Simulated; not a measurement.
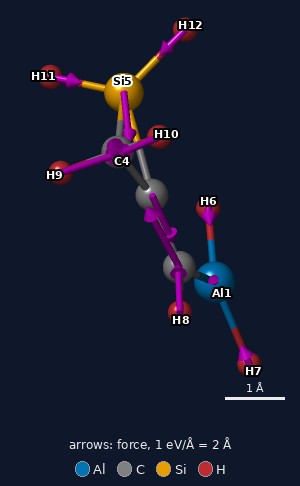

Starting geometry of C3H7AlSi with the computed forces as purple arrows. A ball-and-stick model, seen from a free direction.

The start comes from PBE-D4/def2-SVP.

All numbers below come from RKS PBE0-D4/def2-TZVP.

The input:
```yaml
crystal:
  periodic: [false, false, false]
  atoms:
    - {symbol: Al, position_ang: [-0.658413, 0.310285, 2.419595]}
    - {symbol: C, position_ang: [-0.943368, -0.637295, 0.737917]}
    - {symbol: C, position_ang: [-0.172034, -0.275732, -0.312360]}
    - {symbol: C, position_ang: [0.059074, -0.641854, -1.757390]}
    - {symbol: Si, position_ang: [1.207640, 0.709267, -1.071731]}
    - {symbol: H, position_ang: [0.479811, 1.438917, 2.438889]}
    - {symbol: H, position_ang: [-1.519865, -0.010785, 3.734898]}
    - {symbol: H, position_ang: [-1.691338, -1.442432, 0.567533]}
    - {symbol: H, position_ang: [0.434024, -1.661708, -1.973572]}
    - {symbol: H, position_ang: [-0.728910, -0.333508, -2.473995]}
    - {symbol: H, position_ang: [2.631444, 0.369564, -0.760677]}
    - {symbol: H, position_ang: [0.978935, 2.120082, -1.514908]}
basis:
  gaussian: {orbitals: def2-TZVP}
hamiltonian: {xc: pbe0, dispersion: d4}
relax: {f_tol: 0.005, max_steps: 150}
```

Command:
```bash
dft run in.yaml --threads 4 --pin off --events-out ev --progress --plain --max-ram 10444MiB
```

Q: What follows when this structure is relaxed?

A: It isn't relaxed: the largest force vector, on C2, is 0.76 eV/Å. The final displacements follow the starting forces only in part (cosine between the two patterns 0.53). Over 10 accepted moves (13 points after the start) the energy falls by 5.42 kJ/mol. The largest force component goes from 0.72 to 0.0039 eV/Å. The line search rejected the trial steps at points 3, 10, 12 of the run, counted from 0. The largest moves after the best rigid fit, 0.055 Å, are those of H8 and H10. By element the largest moves are H 0.055 Å, C 0.028 Å, Si 0.022 Å, Al 0.020 Å. Among the contacts that change: C4–Si5 1.901 → 1.869 Å, C3–Si5 1.858 → 1.828 Å, C2–C3 1.352 → 1.333 Å, C2–H8 1.112 → 1.094 Å. The run took 33 s on 4 threads of Intel Xeon 6975P-C, on a shared host.
